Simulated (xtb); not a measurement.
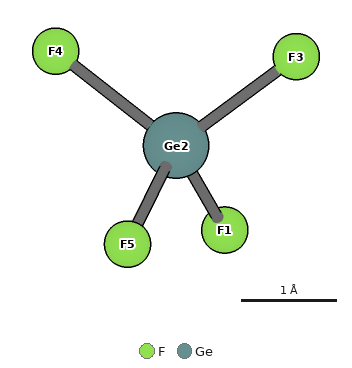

The input geometry (ball-and-stick view, seen at a tilt; atoms are numbered from 1 in the order of the input). Sticks mark near contacts. Bond lengths as drawn: F–Ge 1.67 Å.

# GeF4: frequency calculation

GeF4, computed with GFN2-xTB (xtb 6.7.1 later snapshot).

The geometry was optimised with GFN2-xTB.

### Output
```
* xtb version 6.7.1
   ID    Z sym.   atoms
    1    9 F      1, 3-5
    2   32 Ge     2

           -------------------------------------------------
          |                Calculation Setup                |
           -------------------------------------------------

          program call               : xtb start.xyz --hess -I detailed.inp --gfn 2
          coordinate file            : start.xyz
          omp threads                :                     1

           -------------------------------------------------
          |                 G F N 2 - x T B                 |
           -------------------------------------------------

      * Hamiltonian:
        H0-scaling (s, p, d)           1.850000    2.230000    2.230000
        zeta-weighting                 0.500000
      * Dispersion:
        s8                             2.700000
        a1                             0.520000
        a2                             5.000000
        s9                             5.000000
      * Repulsion:
        kExp                           1.500000    1.000000
        rExp                           1.000000
      * Coulomb:
        alpha                          2.000000
        third order                    shell-resolved
        anisotropic                    true
        a3                             3.000000
        a5                             4.000000
        cn-shift                       1.200000
        cn-exp                         4.000000
        max-rad                        5.000000

          ...................................................
          :                      SETUP                      :
          :.................................................:
          :  # basis functions                  26          :
          :  # atomic orbitals                  25          :
          :  # shells                           11          :
          :  # electrons                        32          :
          :  max. iterations                   250          :
          :  Hamiltonian                  GFN2-xTB          :
          :  restarted?                      false          :
          :  GBSA solvation                  false          :
          :  PC potential                    false          :
          :  electronic temp.          300.0000000     K    :
          :  accuracy                    1.0000000          :
          :  -> integral cutoff          0.2500000E+02      :
          :  -> integral neglect         0.1000000E-07      :
          :  -> SCF convergence          0.1000000E-05 Eh   :
          :  -> wf. convergence          0.1000000E-03 e    :
          :  Broyden damping             0.4000000          :
          :  net charge                          0          :
          :  unpaired electrons                  0          :
          ...................................................

 iter      E             dE          RMSdq      gap      omega  full diag
   1    -20.2582018 -0.202582E+02  0.918E+00    7.54       0.0  T
   2    -20.2555827  0.261907E-02  0.896E+00   12.28       1.0  T
   3    -21.0161970 -0.760614E+00  0.343E+00    9.04       1.0  T
   4    -21.0166310 -0.434034E-03  0.680E-01    8.73       1.0  T
   5    -21.0190826 -0.245154E-02  0.222E-01    8.87       1.0  T
   6    -21.0193420 -0.259391E-03  0.601E-02    8.81       1.0  T
   7    -21.0193950 -0.530418E-04  0.465E-03    8.82       9.6  T
   8    -21.0193951 -0.124427E-06  0.170E-03    8.82      26.4  T
   9    -21.0193952 -0.104081E-07  0.124E-04    8.82     361.3  T
  10    -21.0193952 -0.116479E-09  0.585E-05    8.82     764.8  T

   *** convergence criteria satisfied after 10 iterations ***

         #    Occupation            Energy/Eh            Energy/eV
      -------------------------------------------------------------
         1        2.0000           -0.9092601             -24.7422
       ...           ...                  ...                  ...
        10        2.0000           -0.5822291             -15.8433
        11        2.0000           -0.5689577             -15.4821
        12        2.0000           -0.5689577             -15.4821
        13        2.0000           -0.5689575             -15.4821
        14        2.0000           -0.5679632             -15.4551
        15        2.0000           -0.5679632             -15.4551
        16        2.0000           -0.5679631             -15.4551 (HOMO)
        17                         -0.2436672              -6.6305 (LUMO)
        18                         -0.1097102              -2.9854
        19                         -0.1097076              -2.9853
        20                         -0.1097060              -2.9853
        21                          0.0262075               0.7131
       ...                                ...                  ...
        25                          0.7603197              20.6894
      -------------------------------------------------------------
                  HL-Gap            0.3242959 Eh            8.8245 eV
             Fermi-level           -0.4058152 Eh          -11.0428 eV

 SCC (total)                   0 d,  0 h,  0 min,  0.003 sec
 SCC setup                      ...        0 min,  0.000 sec (  2.051%)
 Dispersion                     ...        0 min,  0.000 sec (  0.685%)
 classical contributions        ...        0 min,  0.000 sec (  0.177%)
 integral evaluation            ...        0 min,  0.000 sec ( 15.097%)
 iterations                     ...        0 min,  0.002 sec ( 54.004%)
 molecular gradient             ...        0 min,  0.001 sec ( 23.360%)
 printout                       ...        0 min,  0.000 sec (  3.411%)

         :::::::::::::::::::::::::::::::::::::::::::::::::::::
         ::                     SUMMARY                     ::
         :::::::::::::::::::::::::::::::::::::::::::::::::::::
         :: total energy             -20.995797171779 Eh    ::
         :: gradient norm              0.000000638094 Eh/a0 ::
         :: HOMO-LUMO gap              8.824540291193 eV    ::
         ::.................................................::
         :: SCC energy               -21.019394872685 Eh    ::
         :: -> isotropic ES            0.012125820468 Eh    ::
         :: -> anisotropic ES         -0.000312917716 Eh    ::
         :: -> anisotropic XC         -0.007232969723 Eh    ::
         :: -> dispersion             -0.002162254354 Eh    ::
         :: repulsion energy           0.023597700905 Eh    ::
         :: add. restraining           0.000000000000 Eh    ::
         :: total charge              -0.000000000000 e     ::
         :::::::::::::::::::::::::::::::::::::::::::::::::::::

           -------------------------------------------------
          |                Numerical Hessian                |
           -------------------------------------------------
step length          :   0.00500
SCC accuracy         :   0.30000
Hessian scale factor :   1.00000
frozen atoms in %    :   0.00000    0
RMS gradient         :   0.00000
estimated CPU  time      0.00 min

writing file <hessian>, containing the non-mass-weighted Hessian matrix in atomic units (Eₕ/Bohr²).

 projected vibrational frequencies (cm⁻¹)
eigval :       -0.00    -0.00    -0.00    -0.00    -0.00     0.00
eigval :      132.01   132.02   185.57   185.58   185.58   483.59
eigval :      583.58   583.58   583.59
           -------------------------------------------------
          |                Property Printout                |
           -------------------------------------------------

    * Orbital Energies and Occupations

         #    Occupation            Energy/Eh            Energy/eV
      -------------------------------------------------------------
         1        2.0000           -0.9092605             -24.7422
       ...           ...                  ...                  ...
         4        2.0000           -0.8812111             -23.9790
         5        2.0000           -0.6798832             -18.5006
         6        2.0000           -0.6030778             -16.4106
         7        2.0000           -0.6030778             -16.4106
         8        2.0000           -0.6030778             -16.4106
         9        2.0000           -0.5822294             -15.8433
        10        2.0000           -0.5822292             -15.8433
        11        2.0000           -0.5689577             -15.4821
        12        2.0000           -0.5689576             -15.4821
        13        2.0000           -0.5689575             -15.4821
        14        2.0000           -0.5679631             -15.4551
        15        2.0000           -0.5679631             -15.4551
        16        2.0000           -0.5679631             -15.4551 (HOMO)
        17                         -0.2436677              -6.6305 (LUMO)
        18                         -0.1097108              -2.9854
        19                         -0.1097082              -2.9853
        20                         -0.1097067              -2.9853
        21                          0.0262066               0.7131
        22                          0.0262101               0.7132
        23                          0.7603150              20.6892
        24                          0.7603165              20.6893
        25                          0.7603189              20.6893
      -------------------------------------------------------------
                  HL-Gap            0.3242954 Eh            8.8245 eV
             Fermi-level           -0.4058154 Eh          -11.0428 eV

     #   Z          covCN         q      C6AA      α(0)
     1   9          0.718    -0.142    10.660     3.855
     2  32          2.870     0.567   205.967    27.938
     3   9          0.718    -0.142    10.660     3.855
     4   9          0.718    -0.142    10.660     3.855
     5   9          0.718    -0.142    10.660     3.855

 Mol. C6AA /au·bohr⁶  :        713.138243
 Mol. C8AA /au·bohr⁸  :      35251.709037
 Mol. α(0) /au        :         43.360326

Wiberg/Mayer (AO) data.
largest (>0.10) Wiberg bond orders for each atom

 ---------------------------------------------------------------------------
     #   Z sym  total        # sym  WBO       # sym  WBO       # sym  WBO
 ---------------------------------------------------------------------------
     1   9      1.382 --     2      1.157
     2  32      4.630 --     4      1.157     3      1.157     1      1.157
                             5      1.157
     3   9      1.382 --     2      1.157
     4   9      1.382 --     2      1.157
     5   9      1.382 --     2      1.157
 ---------------------------------------------------------------------------

Topologies differ in total number of bonds
Writing topology from bond orders to xtbtopo.mol

molecular dipole:
                 x           y           z       tot (Debye)
 q only:       -0.000      -0.000      -0.000
   full:       -0.000      -0.000      -0.000       0.000
molecular quadrupole (traceless):
                xx          xy          yy          xz          yz          zz
 q only:        0.000       0.000      -0.000      -0.000       0.000      -0.000
  q+dip:        0.000       0.000      -0.000      -0.000       0.000      -0.000
   full:        0.000       0.000      -0.000      -0.000       0.000      -0.000

           -------------------------------------------------
          |               Frequency Printout                |
           -------------------------------------------------
 projected vibrational frequencies (cm⁻¹)
eigval :       -0.00    -0.00    -0.00    -0.00    -0.00     0.00
eigval :      132.01   132.02   185.57   185.58   185.58   483.59
eigval :      583.58   583.58   583.59
 reduced masses (amu)
    1:     24.62    2:     24.30    3:     28.71    4:     21.80    5:     19.57    6:     22.10
    7:     19.00    8:     19.00    9:     23.06   10:     23.06   11:     23.06   12:     19.00
   13:     23.79   14:     23.79   15:     23.79
Molecule has the following symmetry elements: 4*(C3) 3*(C2) 3*(S4) 6*(sigma)
It seems to be the Td point group
 IR intensities (km·mol⁻¹)
    1:      0.00    2:      0.00    3:      0.00    4:      0.00    5:      0.00    6:      0.00
    7:      0.00    8:      0.00    9:     52.64   10:     52.64   11:     52.64   12:      0.00
   13:    131.01   14:    131.01   15:    131.00
 Raman intensities (Ä⁴*amu⁻¹)
    1:      0.00    2:      0.00    3:      0.00    4:      0.00    5:      0.00    6:      0.00
    7:      0.00    8:      0.00    9:      0.00   10:      0.00   11:      0.00   12:      0.00
   13:      0.00   14:      0.00   15:      0.00
 output can be read by thermo (or use thermo option).
 writing <g98.out> molden fake output.
 recommended (thermochemical) frequency scaling factor: 1.0
           -------------------------------------------------
          |             Thermodynamic Functions             |
           -------------------------------------------------

td  symmetry found (for desy threshold:  0.50E-01) used in thermo

          ...................................................
          :                      SETUP                      :
          :.................................................:
          :  # frequencies                           9      :
          :  # imaginary freq.                       0      :
          :  linear?                             false      :
          :  only rotor calc.                    false      :
          :  symmetry                               td      :
          :  rotational number                      12      :
          :  scaling factor                  1.0000000      :
          :  rotor cutoff                   50.0000000 cm⁻¹ :
          :  imag. cutoff                  -20.0000000 cm⁻¹ :
          :.................................................:

    mode    ω/cm⁻¹     T·S(HO)/kcal·mol⁻¹    T·S(FR)/kcal·mol⁻¹   T·S(vib)
   ------------------------------------------------------------------------
       1    132.01    -0.86957 ( 97.98%)    -0.76868 (  2.02%)    -0.86754
       2    132.02    -0.86954 ( 97.98%)    -0.76866 (  2.02%)    -0.86751
       3    185.57    -0.67728 ( 99.48%)    -0.66786 (  0.52%)    -0.67723
       4    185.58    -0.67727 ( 99.48%)    -0.66786 (  0.52%)    -0.67722
       5    185.58    -0.67726 ( 99.48%)    -0.66785 (  0.52%)    -0.67721
   ------------------------------------------------------------------------

   temp. (K)  partition function   enthalpy   heat capacity  entropy
                                   cal/mol     cal/K/mol   cal/K/mol   J/K/mol
 298.15  VIB   29.0                 2413.127     13.857     14.770
         ROT  0.107E+05              888.727      2.981     21.427
         INT  0.312E+06             3301.854     16.838     36.198
         TR   0.554E+26             1481.212      4.968     40.899
         TOT                        4783.0666    21.8061    77.0967   322.5727

       T/K    H(0)-H(T)+PV         H(T)/Eh          T*S/Eh         G(T)/Eh
   ------------------------------------------------------------------------
    298.15    0.762230E-02    0.145823E-01    0.366311E-01   -0.220488E-01
   ------------------------------------------------------------------------

         :::::::::::::::::::::::::::::::::::::::::::::::::::::
         ::                  THERMODYNAMIC                  ::
         :::::::::::::::::::::::::::::::::::::::::::::::::::::
         :: total free energy         -21.017845997792 Eh   ::
         ::.................................................::
         :: total energy              -20.995797171806 Eh   ::
         :: zero point energy           0.006960012662 Eh   ::
         :: G(RRHO) w/o ZPVE           -0.029008838648 Eh   ::
         :: G(RRHO) contrib.           -0.022048825986 Eh   ::
         :::::::::::::::::::::::::::::::::::::::::::::::::::::

           -------------------------------------------------
          | TOTAL ENERGY              -20.995797171806 Eh   |
          | TOTAL ENTHALPY            -20.981214857341 Eh   |
          | TOTAL FREE ENERGY         -21.017845997792 Eh   |
          | GRADIENT NORM               0.000000592460 Eh/α |
          | HOMO-LUMO GAP               8.824527318714 eV   |
           -------------------------------------------------

------------------------------------------------------------------------
------------------------------------------------------------------------
 total:
 *  cpu-time:     0 d,  0 h,  0 min,  0.073 sec
 * ratio c/w:     1.000 speedup
 SCF:
 *  cpu-time:     0 d,  0 h,  0 min,  0.003 sec
 * ratio c/w:     1.000 speedup
 analytical hessian:
 *  cpu-time:     0 d,  0 h,  0 min,  0.062 sec
 * ratio c/w:     1.000 speedup
```

### File vibspectrum
```
$vibrational spectrum
#  mode     symmetry     wave number   IR intensity    selection rules
#                         cm**(-1)      (km*mol⁻¹)        IR
     1                      -0.00         0.00000          -
     2                      -0.00         0.00000          -
     3                      -0.00         0.00000          -
     4                      -0.00         0.00000          -
     5                      -0.00         0.00000          -
     6                       0.00         0.00000          -
     7        a            132.01         0.00000         NO
     8        a            132.02         0.00000         NO
     9        a            185.57        52.64039         YES
    10        a            185.58        52.63929         YES
    11        a            185.58        52.63846         YES
    12        a            483.59         0.00000         NO
    13        a            583.58       131.00542         YES
    14        a            583.58       131.00565         YES
    15        a            583.59       131.00449         YES
$end
```

### Standard error
```
normal termination of xtb
```

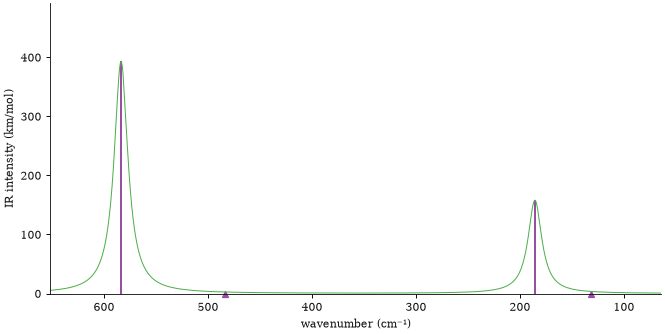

Harmonic infrared spectrum, unscaled: sticks (degenerate modes added up, dark ones marked on the axis) with a Lorentzian envelope of 16 cm⁻¹ full width, scaled to the tallest stick. 9 modes from 132 to 584 cm⁻¹, none imaginary. The strongest line is at 584 cm⁻¹ (393 km/mol). All modes, in cm⁻¹ (km/mol): 132 (0.0), 132 (0.0), 186 (53), 186 (53), 186 (53), 484 (0.0), 584 (131), 584 (131), 584 (131).

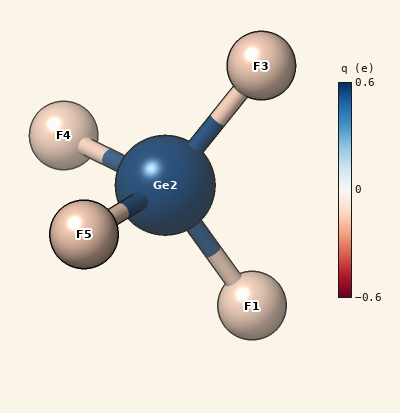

Mulliken charges, as the colour of each atom (ball-and-stick view, seen at a tilt; atoms are numbered from 1 in the order of the input). By element: F −0.14 and Ge +0.57 e.

This output came from the following input.

### Input (start.xyz)
```
5

F     -0.44954400     0.09440400     1.60868700
Ge     0.00000000     0.00000200     0.00000000
F      1.26419300    -1.08355600    -0.16307200
F     -1.30166500    -0.52021700    -0.91318900
F      0.48701700     1.50937700    -0.53242600
```

### File detailed.inp
```
$chrg 0
$spin 0
$symmetry
   desy=0.05
$end
```

Command:
```bash
xtb start.xyz --hess -I detailed.inp --gfn 2 > out.txt
```

### Summary

```tsv
quantity	value
outcome	converged
electrons treated	32
total energy	−20.995797 hartree
dispersion energy	−0.002162 hartree
basis functions	26
HOMO	−15.46 eV
LUMO	−6.63 eV
zero-point energy	0.006960 hartree
dipole moment	0.00 D
wavenumbers, lowest and highest	132 and 584 cm⁻¹
hardware	1 thread of Arm Neoverse V1, 24 GiB of memory available, shared host
peak memory	0.077 GiB
```

### Notes

Settings chosen away from the usual ones: method = gfn2-xtb; task = frequencies; x = {"symmetry_threshold": 0.05}; geo = {"prev": "A"}.
